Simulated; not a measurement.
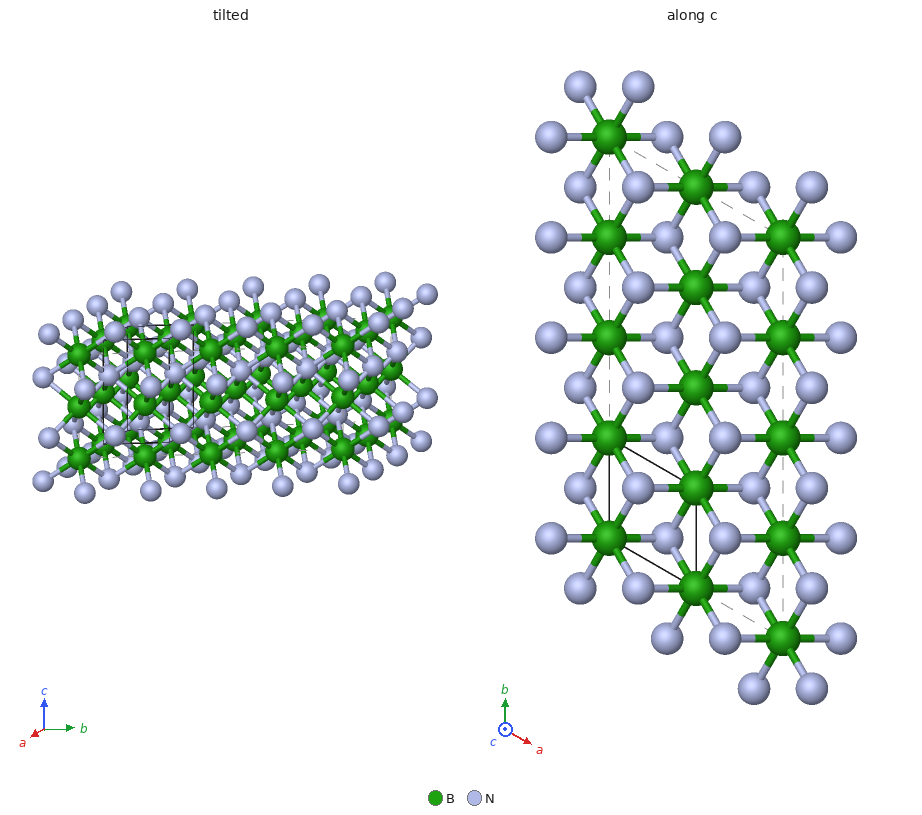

The figure gives a ball-and-stick picture of the atoms, viewed slightly off an axis and along the c axis. One conventional unit cell is drawn solid; the view covers 2×4×1 cells. Some atoms of the next cells are drawn as well.

BN, space group P6_3/mmc (No. 194), a = 2.49 Å, b = 2.49 Å, c = 3.98 Å, α = 90.00°, β = 90.00°, γ = 120.00°.

Results below were computed with DFT, PBE, plane waves, PAW; the settings were a plane-wave cutoff of 420 eV, a 12×12×6 mesh of k-points, Fermi-Dirac smearing of 0.02 eV, no spin polarisation.

Question: How large a gap does the method give, if there is one?

Answer: A semiconductor at this level, with a gap of 1.68 eV, indirect; the smallest direct gap is 5.28 eV.

Question: State the hydrostatic pressure.

Answer: The computed pressure is 7.2 GPa (compressed: it would expand). The stress isn't hydrostatic: its largest component is 13.0 GPa.

Starting structure: a structure type filled with these elements by a generator (whether the compound takes this form wasn't checked). The cell was then strained or its atoms displaced on purpose. It was the input of a calculation with the program.

At this level of theory the cell isn't at rest (compressed, at 7 GPa), so its distances can differ from those at equilibrium, the more so the softer the solid.

The PBE single point behind this (4 atoms in its input) took 0.9 s on 4 threads of Arm Neoverse N1, with a peak memory of 0.28 GiB. The command was `dft run input.yaml --threads 4 --pin off --max-ram 3686MiB --backend cpu --events-out ev --progress --plain --runs-dir out`. The host was shared, and the program was a development build.
